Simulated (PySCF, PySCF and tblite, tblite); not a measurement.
# C₃H₇ClO₂Si₂: a path driven as rotation about a bond, and NMR exchange

How fast is rotation about a bond in C₃H₇ClO₂Si₂ (`O=C([SiH3])/C(Cl)=C(\O)[SiH3]`), and when do the exchanging lines merge?

Programs: PySCF 2.14.0 with density-fitted response routines of our own, and tblite 0.8.0. All values are computed, except where a source is named. Atoms count from 0 throughout.

## 1. The molecule as given

15 atoms, charge 0, multiplicity 1; geometry from: force field or distance geometry start.

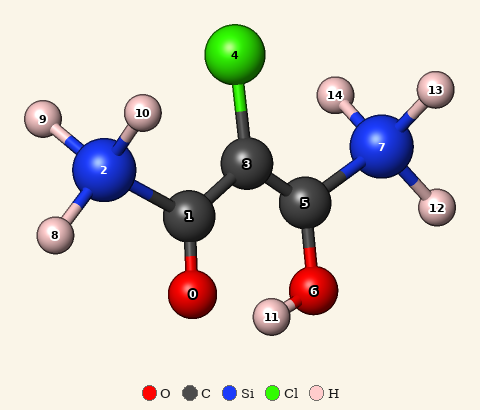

The starting geometry (oxygen red, carbon dark grey, silicon blue, chlorine green, hydrogen pink), atoms numbered.

## 2. GFN2-xTB relaxation, start minimum

Job settings and geometry (Å):

```
{"job": {"xc": "GFN2-xTB", "basis": "xTB", "kind": "relax"}, "charge": 0, "multiplicity": 1}
O      1.371400    -1.641400    -0.409900
C      1.236300    -0.494300     0.032200
Si     2.791100     0.211900     0.860700
C     -0.056200     0.260600    -0.070000
Cl    -0.129500     1.853400     0.612200
C     -1.120300    -0.339700    -0.668400
O     -1.049000    -1.627000    -1.204100
Si    -2.797900     0.456800    -0.877200
H      3.941900    -0.727800     0.834100
H      2.522700     0.555200     2.289200
H      3.218700     1.463100     0.174300
H     -0.150000    -2.001200    -1.059400
H     -3.747400    -0.459500    -1.574000
H     -2.664300     1.701900    -1.675500
H     -3.371900     0.796000     0.453700
```

Launch:

```sh
$ OMP_NUM_THREADS=1 python ens_run.py task.json out
```

This one command runs the whole study; its stages follow in the order run.

What it wrote:

```text
step      E/eV     max force
  0    -710.06043    2.393
  1    -710.25296    1.060
  2    -710.30826    0.674
  3    -710.33121    0.466
  4    -710.34833    0.255
  5    -710.35654    0.297
  6    -710.36803    0.284
  7    -710.37433    0.243
  8    -710.37887    0.169
  9    -710.38285    0.196
 10    -710.38719    0.191
 11    -710.39136    0.226
 12    -710.39553    0.175
 13    -710.39889    0.142
 14    -710.40095    0.100
 15    -710.40218    0.073
 16    -710.40320    0.075
 17    -710.40426    0.095
 18    -710.40518    0.076
 19    -710.40590    0.076
 20    -710.40668    0.075
 21    -710.40783    0.089
 22    -710.40937    0.103
 23    -710.41081    0.102
 24    -710.41179    0.073
 25    -710.41263    0.086
 26    -710.41373    0.108
 27    -710.41525    0.123
 28    -710.41692    0.108
 29    -710.41819    0.067
 30    -710.41885    0.050
 31    -710.41918    0.041
 32    -710.41939    0.038
 33    -710.41957    0.031
 34    -710.41971    0.031
 35    -710.41983    0.029
 36    -710.41991    0.022
 37    -710.41998    0.019
 38    -710.42004    0.027
 39    -710.42013    0.032
 40    -710.42022    0.027
 41    -710.42028    0.018
 42    -710.42032    0.014
 43    -710.42034    0.014
 44    -710.42037    0.015
 45    -710.42040    0.012
 46    -710.42043    0.011
 47    -710.42044    0.009
 48    -710.42046    0.009
 49    -710.42047    0.010
 50    -710.42047    0.004
 51    -710.42048    0.003
```

Relaxing gained 0.360 eV and moved the atoms by 0.15 Å on average (rms).

## 3. Relaxed scan, rotation

Job settings and geometry (Å):

```
{"job": {"xc": "GFN2-xTB", "basis": "xTB", "coordinate": [["t", [3, 5, 6, 11], 0.5], ["t", [7, 5, 6, 11], 0.5]], "kind": "drive"}, "charge": 0, "multiplicity": 1}
O      1.388075    -1.721840    -0.438334
C      1.266001    -0.577505     0.015485
Si     2.727716     0.313915     0.882651
C      0.006422     0.108381    -0.104041
Cl    -0.092920     1.702711     0.550819
C     -1.100652    -0.416557    -0.694992
O     -1.086569    -1.633791    -1.215849
Si    -2.750064     0.528752    -0.829978
H      3.845097    -0.623367     0.846744
H      2.310250     0.614205     2.250680
H      3.011653     1.531403     0.125642
H     -0.179504    -2.026817    -1.086953
H     -3.662132    -0.379214    -1.516921
H     -2.496455     1.748003    -1.595513
H     -3.191332     0.839711     0.528503
```

What it wrote:

```text
point  coordinate     E/eV
  0    104.300     -710.37911
  1    118.700     -710.26489
  2    133.400     -710.10016
  3    148.600     -709.92492
  4    164.000     -709.78460
  5    179.600     -709.70549
  6    195.200     -709.70056
  7    210.500     -709.74384
  8    225.600     -709.80782
  9    240.500     -709.86819
 10    255.300     -709.91055
 11    270.000     -709.92604
```

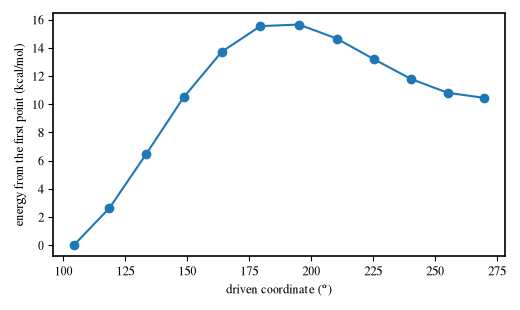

Energy along the scan.

## 4. Nudged elastic band, leg 1

The job, as its differences from that of step 3:

```diff
@@ -1,2 +1,2 @@
-{"job": {"xc": "GFN2-xTB", "basis": "xTB", "coordinate": [["t", [3, 5, 6, 11], 0.5], ["t", [7, 5, 6, 11], 0.5]], "kind": "drive"}, "charge": 0, "multiplicity": 1}
+{"job": {"xc": "GFN2-xTB", "basis": "xTB", "kind": "neb"}, "charge": 0, "multiplicity": 1}
 O      1.388075    -1.721840    -0.438334
```

What it wrote:

```text
image   E - E0 / eV
  0       0.0000
  1       0.0297
  2       0.2040
  3       0.5690
  4       0.7248
  5       0.5673
  6       0.4927
```

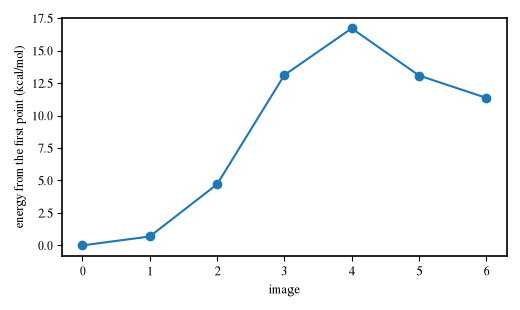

Energy along the band.

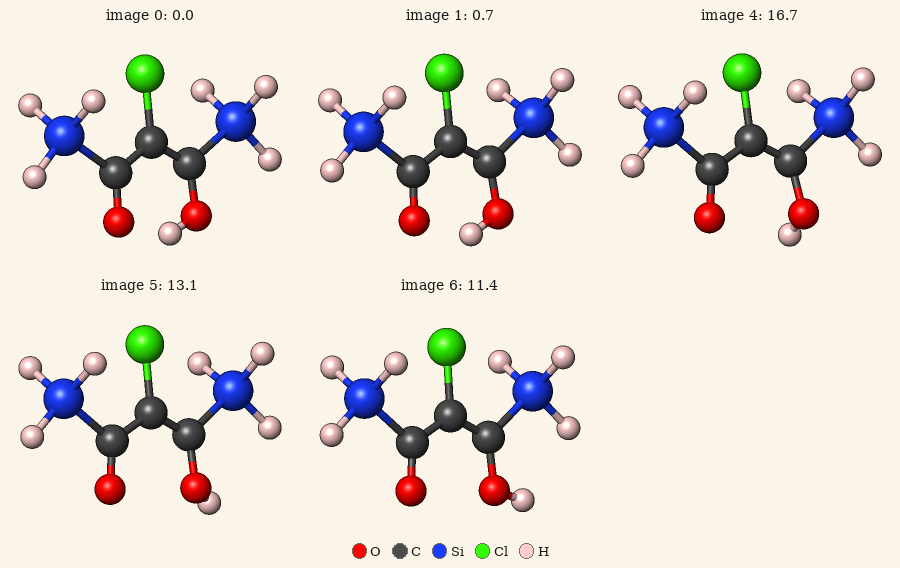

Images along the band, with energies in kcal/mol.

## 5. Saddle search, leg 1

Job settings and geometry (Å):

```
{"job": {"xc": "GFN2-xTB", "basis": "xTB", "kind": "saddle"}, "charge": 0, "multiplicity": 1}
O      1.558008    -1.757050    -0.119611
C      1.381035    -0.599165     0.201822
Si     2.768933     0.427478     1.050604
C      0.073693     0.053609     0.009543
Cl    -0.077333     1.592967     0.763550
C     -1.004639    -0.425601    -0.633994
O     -0.897490    -1.565544    -1.383673
Si    -2.659958     0.517465    -0.669174
H      3.947919    -0.431613     1.037980
H      2.342865     0.719420     2.418647
H      2.976503     1.651172     0.279870
H     -1.261407    -2.328392    -0.925361
H     -3.583258    -0.348576    -1.401925
H     -2.470280     1.796555    -1.344661
H     -3.094592     0.697275     0.716383
```

What it wrote:

```text
step      E/eV     max force
  0    -709.69564   0.0163
  1    -709.69836   0.0339
  2    -709.69971   0.0893
  3    -709.69922   0.0071
  4    -709.70001   0.0244
  5    -709.69958   0.0055
  6    -709.70001   0.0051
  7    -709.70034   0.0090
  8    -709.70059   0.0085
  9    -709.70077   0.0143
 10    -709.70080   0.0022
lowest wavenumbers (cm-1): -523.8 30.0 79.7 108.2 141.1 150.0
```

Point group C1; 1 imaginary mode, 524i cm⁻¹, carried by H11. Steps downhill from it reached both ends.

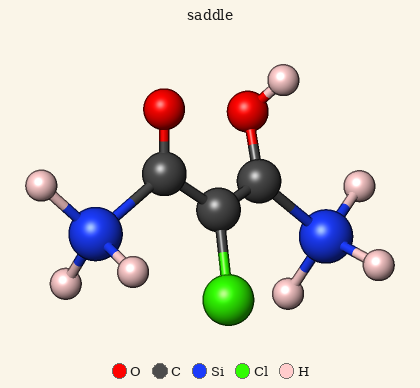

The saddle point.

## 6. Shieldings, start: PBE0/pcSseg-1 in methanol

Job settings and geometry (Å):

```
{"job": {"kind": "nmr", "xc": "PBE0", "basis": "pcSseg-1", "solvent": "methanol", "pop": false}, "charge": 0, "multiplicity": 1}
O      1.388075    -1.721840    -0.438334
C      1.266001    -0.577505     0.015485
Si     2.727716     0.313915     0.882651
C      0.006422     0.108381    -0.104041
Cl    -0.092920     1.702711     0.550819
C     -1.100652    -0.416557    -0.694992
O     -1.086569    -1.633791    -1.215849
Si    -2.750064     0.528752    -0.829978
H      3.845097    -0.623367     0.846744
H      2.310250     0.614205     2.250680
H      3.011653     1.531403     0.125642
H     -0.179504    -2.026817    -1.086953
H     -3.662132    -0.379214    -1.516921
H     -2.496455     1.748003    -1.595513
H     -3.191332     0.839711     0.528503
```

What it wrote:

```text
coarse grid: 14648 points
cycle   1  E = -1307.1688084847  dE =  1.077e+00  |g| = 8.386e-01  |ddm| = 3.759e+00
cycle   2  E = -1306.7706915239  dE =  3.981e-01  |g| = 1.643e+00  |ddm| = 2.305e+00
cycle   3  E = -1307.2948482994  dE = -5.242e-01  |g| = 1.581e-01  |ddm| = 1.805e+00
cycle   4  E = -1307.2986756834  dE = -3.827e-03  |g| = 9.047e-02  |ddm| = 1.923e-01
cycle   5  E = -1307.3000373247  dE = -1.362e-03  |g| = 1.984e-02  |ddm| = 6.906e-02
cycle   6  E = -1307.3001068669  dE = -6.954e-05  |g| = 8.349e-03  |ddm| = 2.594e-02
cycle   7  E = -1307.3001219210  dE = -1.505e-05  |g| = 2.085e-03  |ddm| = 9.101e-03
cycle   8  E = -1307.3001228222  dE = -9.012e-07  |g| = 7.421e-04  |ddm| = 2.260e-03
final grid: 129248 points
cycle   9  E = -1307.3640389964  dE = -1.272e-05  |g| = 1.259e-02  |ddm| = 2.622e-02
cycle  10  E = -1307.3639576037  dE =  8.139e-05  |g| = 2.413e-02  |ddm| = 3.002e-02
cycle  11  E = -1307.3640675746  dE = -1.100e-04  |g| = 1.607e-03  |ddm| = 2.053e-02
cycle  12  E = -1307.3640679642  dE = -3.896e-07  |g| = 6.163e-04  |ddm| = 1.503e-03
cycle  13  E = -1307.3640680282  dE = -6.402e-08  |g| = 9.786e-05  |ddm| = 4.539e-04
cycle  14  E = -1307.3640680297  dE = -1.482e-09  |g| = 5.685e-05  |ddm| = 1.254e-04
cycle  15  E = -1307.3640680304  dE = -7.008e-10  |g| = 1.351e-05  |ddm| = 6.118e-05
converged SCF energy = -1307.3640680304

GIAO shielding tensors (ppm)
atom      isotropic    diamagn.    paramagn.     s11        s22        s33       span
  0 O     -274.299     404.174    -678.473   -837.230   -328.388    342.722   1179.952
  1 C      -45.397     246.006    -291.404   -133.851    -82.017     79.676    213.527
  2 Si     426.641     879.564    -452.923    385.771    438.733    455.420     69.650
  3 C       52.681     265.815    -213.134    -65.830    107.257    116.615    182.445
  4 Cl     796.182    1150.872    -354.689    683.896    722.326    982.326    298.430
  5 C       -0.537     250.247    -250.784    -79.373    -17.925     95.688    175.061
  6 O      148.000     393.540    -245.539     -6.444    141.025    309.420    315.864
  7 Si     423.631     879.531    -455.901    396.356    421.970    452.565     56.209
  8 H       27.932      28.328      -0.396     24.553     26.106     33.138      8.585
  9 H       27.164      28.862      -1.698     23.367     27.488     30.635      7.268
 10 H       27.164      28.829      -1.666     23.366     27.489     30.636      7.270
 11 H       17.967      32.995     -15.028      5.949     17.383     30.569     24.619
 12 H       27.648      27.895      -0.248     24.106     25.983     32.854      8.749
 13 H       27.275      28.563      -1.288     23.593     26.796     31.435      7.841
 14 H       27.272      28.625      -1.353     23.579     26.819     31.418      7.839
```

It took 29 s on 1 thread of INTEL XEON PLATINUM 8581C at 2.10GHz, shared host; peak memory 0.92 GiB.

Key values: HOMO -7.14 eV, LUMO -2.27 eV; dipole 2.02 D.

[end of part 1 of 2]

Hardware used for the timed runs behind this: one thread of Intel Xeon Platinum 8581C. The machines were shared with other jobs.
